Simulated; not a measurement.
# Phonon dispersion of Ag

A single layer of Ag with a hexagonal cell, 4.7 Å from its lowest to its highest nuclei, a = 2.826 Å in the plane. The phonons were computed with PBEsol by linear response on a 6 × 6 × 1 mesh of wavevectors (a plane-wave cutoff of 420 eV and 18 × 18 × 1 k-points). The density of states beside it is slightly smoothed.

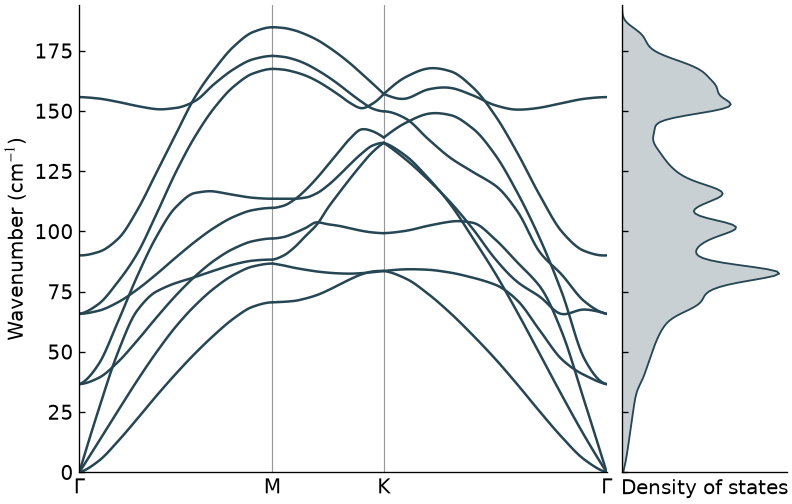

With three atoms in the primitive cell there are nine branches, three of them acoustic. The top of the dispersion is 185 cm⁻¹, reached at M. Half of the modes lie below 104 cm⁻¹, and the density of states is highest near 82.0 cm⁻¹.

| point | frequencies (cm⁻¹) |
| --- | --- |
| Γ | 0.0 (3×), 36.6 (2×), 65.8 (2×), 90.1, 156 |
| M | 70.6, 86.7, 88.3, 97.1, 110, 114, 168, 173, 185 |
| K | 83.6 (2×), 99.3, 137 (2×), 139, 150, 157 (2×) |

The run (DFPT phonons, PBEsol, Ag, 3 atoms, k-mesh 18×18×1, cutoff 420 eV, q-mesh 6×6×1) took 33 min on 4 threads of Arm Neoverse V1, shared host.
